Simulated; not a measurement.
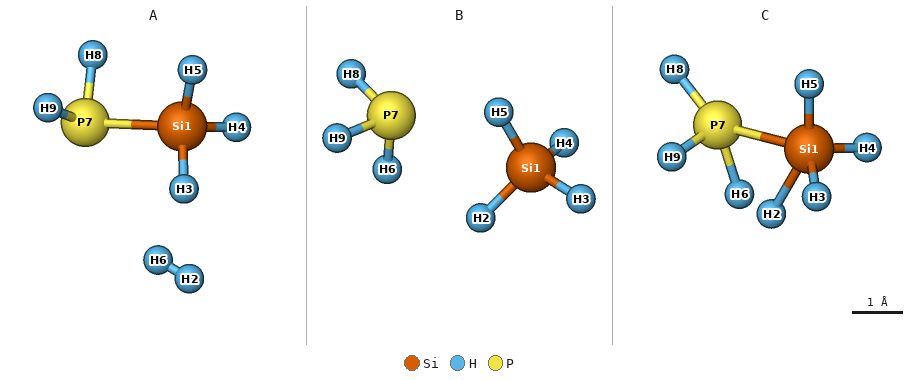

Three geometries of SiPH7: a saddle point and the two minima that it joins, in shuffled order. Style: ball-and-stick. Shown at a tilt. Sticks join atoms that are closer than about 1.2 times the sum of their covalent radii (a little more with hydrogen).

Stationary points at PBE0-D4/def2-TZVP, single-point energies with CCSD(T)/CBS (def2-TZVPP where no basis is named). The energies are electronic, without zero-point or thermal terms, and both ends are the minima reached downhill from the saddle, with any fragments still in contact. CCSD(T)/CBS stands for a frozen-core estimate: MP2 correlation extrapolated from def2-TZVPP and def2-QZVPP, CCSD(T) minus MP2 from the smaller set.

Which frame is the transition state, what reaction does it lead through, and what barrier is to be expected?

Frame C is the saddle point. Counted by bonded pieces, B holds PH₃ + SiH₄ and A holds H₂ + SiPH₅. From B over the saddle to A, bonds form: Si1–P7 (3.74 → 2.38 → 2.26 Å), H2–H6 (3.47 → 1.20 → 0.75 Å). Bonds break: Si1–H2 (1.49 → 1.81 → 3.70 Å), H6–P7 (1.42 → 1.55 → 3.32 Å). The saddle has one imaginary mode, 1528i cm⁻¹. With CCSD(T)/CBS the barrier is 63.1 kcal/mol from B and 62.3 kcal/mol from A, and A lies 0.8 kcal/mol above B.

Cost: 3 of the runs behind this (PBE0-D4/def2-TZVP vibrational analysis; inputs of 9 atoms) took 51 to 82 s of wall time each, on 2 threads of Intel Xeon at 2.3 GHz. Launch command: `dft run in.yaml --threads 2 --pin off --events-out ev --progress --plain --max-ram 4352MiB`. The hosts were shared, so the times are rough. The program was a development build.
